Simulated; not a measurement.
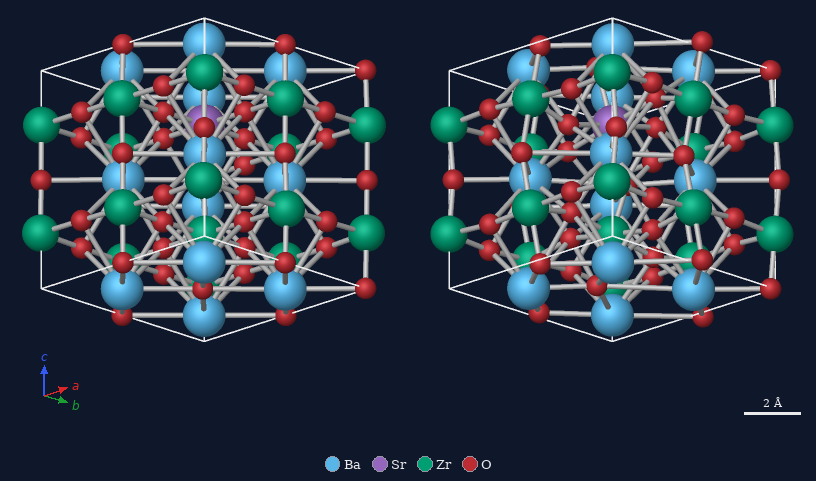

Two geometries of a defect cell of composition Ba₈SrZr₇O₂₄ (cell charge −2), drawn at one scale. One is the start of a relaxation, the other its converged end. A ball-and-stick model of the cell of the calculation (origin shifted), seen from a free direction.

Computed with DFT, PBEsol, PAW, plane waves. (plane-wave cutoff 420 eV; k-point mesh 1 × 1 × 1; mesh shifted by (0.25, 0.25, 0.25); no spin polarisation; atoms relaxed in a fixed cell; force threshold 0.03 eV/Å; at most 80 steps)

### Which of the two is the end point?

The right one is the relaxed one. The atom that moves furthest is an O atom (0.57 Å along [2 3 −1]). Largest moves by element: O 0.57 Å, Ba 0.12 Å, Zr 0.06 Å, Sr 0.05 Å. The lattice vectors keep their values. Among the contacts that change: Ba–O 2.938 → 3.508 Å, Ba–O 3.000 → 3.510 Å, Ba–O 2.921 → 2.489 Å, Ba–O 2.973 → 3.402 Å. Among the angles between lasting bonds that change: Sr–O–Zr 179.0° → 150.0°, Sr–O–Zr 178.7° → 151.6°, Sr–O–Zr 176.0° → 149.8°. The energy falls by 4.053 eV per cell of the calculation in 8 geometry steps. Largest force component: 6.1 eV/Å at the start, 0.0057 eV/Å at the end.

Limits of the set-up: the periodic images lie only 8.4 Å apart, so the values are limited by the cell's size; the cell is charged, on a uniform background, and energies carry no finite-size correction.

Time and hardware: a run of the PBEsol relaxation behind this (40 atoms in its input) took 33 s (wall time) on 7 threads of Arm Neoverse V2. Command: `dft run in.yaml --threads 7 --pin off --max-ram 13300MiB --runs-dir r --events-out ev --progress --plain`. The host was shared with other jobs. The program was a development build.
